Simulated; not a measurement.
# Mg/GaN/TaN: predicting the conductance of a thicker barrier

**Method.** Plane waves with PAW datasets, PBE. Interfaces are relaxed in a short slab (with D3(BJ) where the barrier is layered), set between ideal electrode layers that go on as semi-infinite leads, and the zero-bias conductance G at 300 K comes from T(E) on a typed mesh. The error is the largest of the program's estimates from energy step, mesh, the leads' potential steps and neutrality; its separate bound for narrow resonances between the energies solved isn't counted and can be far larger. The lower electrode is Mg (hcp 0001), the upper TaN (rock salt 111) and the barrier GaN (wurtzite 0001), on a net of side 3.19 Å; d is the distance between the electrodes' last planes.

What is known so far:

| planes in the barrier | d (Å) | G (S/m²) | error (%) | lead step (meV) |
| --- | --- | --- | --- | --- |
| 4 | 7.36 | 1.13e14 | 22 | 31 |
| 8 | 12.64 | 1.41e13 | 9 | 30 |
| 12 | 17.91 | 3.88e12 | 19 | 30 |

Q: A further run has 16 planes, d = 23.19 Å. Fit G ∝ exp(−βd) to the rows shown and predict its conductance.

**Worked fit.** Take y = ln G: 32.36, 30.28 and 28.99. The means are d = 12.64 Å and y = 30.54; Σ(Δd Δy) = −17.79 and Σ(Δd)² = 55.65, so the slope is −0.320 Å⁻¹ (β = 0.320 Å⁻¹). At d = 23.19 Å, y = 30.54 − 0.320 × 10.55 = 27.17, or G = 6.28e11 S/m².

**The withheld run.** The run gave 1.50e12 S/m², with an error estimate of 25 % and a lead step of 30 meV. The prediction is 0.42 times that, too low by a factor of 2.4. Step by step the slopes are 0.39, 0.24 and 0.18 Å⁻¹, falling with thickness. How much of this is a real bend and how much error of the rows wasn't traced.

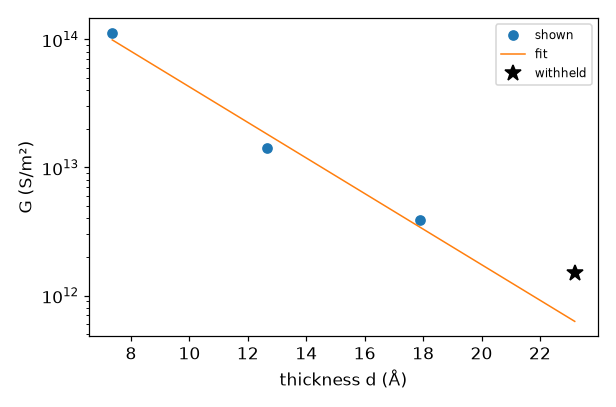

Fit and withheld run.

**Limits.** The interfaces are ideal, one cell wide, strained to a common net and relaxed from one registry with their symmetry kept. PBE's gaps are too small, so true decay constants are likely larger where the Fermi level lies deep in a gap. No spin-orbit coupling, phonons, disorder or image charges enter. The rows shown are chosen by tests on error estimates (under 100 to 120 %), lead steps (under 150 meV, though the program warns over 25), intact interfaces and, for fits, a steady trend in the rows shown; the data set holds 414 series of this kind, and not all pass.

Measured cost of this study's runs, whether or not they are used above (PBE, cutoff 420 eV), all on 4 threads of Arm Neoverse V2, shared host:

| run | formula | atoms | k-mesh | wall time |
| --- | --- | --- | --- | --- |
| cell relaxation | Mg | 2 | 12×12×6 | 2 s |
| cell relaxation | TaN | 6 | 12×12×4 | 11 s |
| relaxation of atoms | Mg2TaGa2N3 | 16 | 8×8×1 | 35 s |
| SCF and transmission | Mg11Ta8Ga2N9 | 30 | 12×12×1 | 3.1 min |
| SCF and transmission | Mg11Ta8Ga4N11 | 34 | 12×12×1 | 3.4 min |
| SCF and transmission | Mg11Ta8Ga6N13 | 38 | 12×12×1 | 4.8 min |
| SCF and transmission | Mg11Ta8Ga8N15 | 42 | 12×12×1 | 5.5 min |
